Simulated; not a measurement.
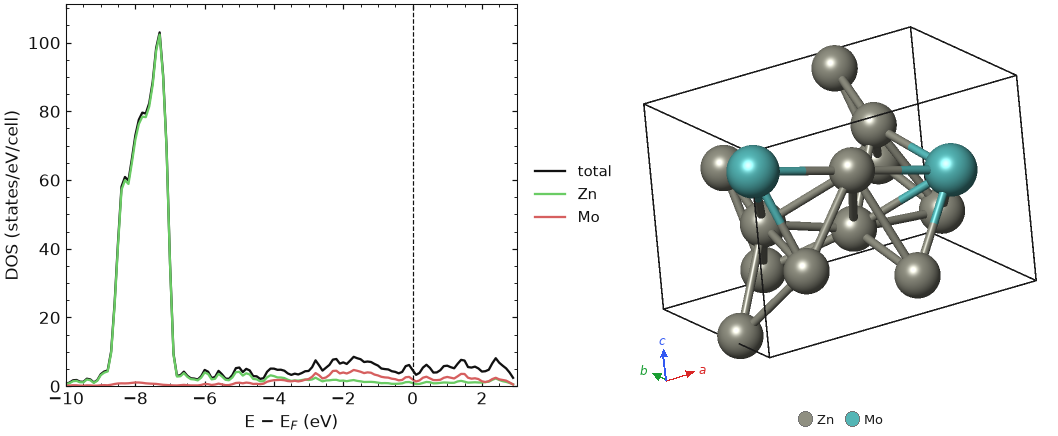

Density of states, beside the structure. Energies are counted from the Fermi level. The partial curves are projected on Löwdin-orthogonalised atomic shells; they sum to less than the total at higher energies, where shells without a projector contribute.

Input of the run:

```
crystal:
  lattice:
    - [6.789379, 0.046749, 0.597079]
    - [0.099654, 7.034895, 0.680681]
    - [0.559961, 0.858467, 4.690795]
  atoms:
    - { symbol: Zn, position: [0.6306561866, 0.1670480335, 0.1249933557] }
    - { symbol: Zn, position: [0.1671821155, 0.3895674579, 0.4948451086] }
    - { symbol: Zn, position: [0.7901264912, 0.8757379369, 0.4538257913] }
    - { symbol: Zn, position: [0.6549102331, 0.5234803822, 0.7633225069] }
    - { symbol: Zn, position: [0.0305073894, 0.3491972427, 0.0118715487] }
    - { symbol: Zn, position: [0.5315263298, 0.4820984208, 0.3155452298] }
    - { symbol: Zn, position: [0.9072225497, 0.6126593878, 0.2312520573] }
    - { symbol: Zn, position: [0.4078565936, 0.1133066927, 0.7327664322] }
    - { symbol: Zn, position: [0.6478223684, 0.8356067166, 0.9691683704] }
    - { symbol: Zn, position: [0.158804929, 0.702555124, 0.698444773] }
    - { symbol: Zn, position: [0.1866644478, 0.0571934454, 0.3375394741] }
    - { symbol: Zn, position: [0.2832883026, 0.7422661929, 0.145680636] }
    - { symbol: Mo, position: [0.8058416058, 0.2130834954, 0.5621699488] }
    - { symbol: Mo, position: [0.0097834472, 0.012702875, 0.8992496554] }
basis:
  ecutwfc: 500
kpoints:
  mp_grid: { grid: [3, 4, 4] }
hamiltonian:
  xc: r2scan
scf:
  occupations: { method: gaussian, width: 0.1 }
  n_extra_bands: 8
output:
  forces: true
  stress: true
  eigenvalues: true
  populations: true
  dos:
    method: { smearing: { sigma: 0.1, scheme: gaussian } }
    projected: true
    de: 0.02
```

Command:
```bash
dft run input.yaml --threads 2 --pin off --max-ram 5120MiB --backend cpu --events-out ev --progress --plain --runs-dir out
```

Question: Metal or insulator, and how many states lie at the Fermi level?

Answer: It is a metal. The density of states at the Fermi level is about 4.8 per eV and cell (mean within 0.25 eV), or 0.34 per atom.

Question: Where is the tallest peak in the window, and which states make it?

Answer: The tallest peak in the window is at −7.3 eV; by projected weight it is Zn almost alone.

The k mesh is coarse for this system.

Run time: the r2SCAN single point behind this (14 atoms in its input) took 81 s of wall time on 2 threads of Intel Xeon Platinum 8488C (Sapphire Rapids), with a peak memory of 1.3 GiB. The host was shared, and the program was a development build.
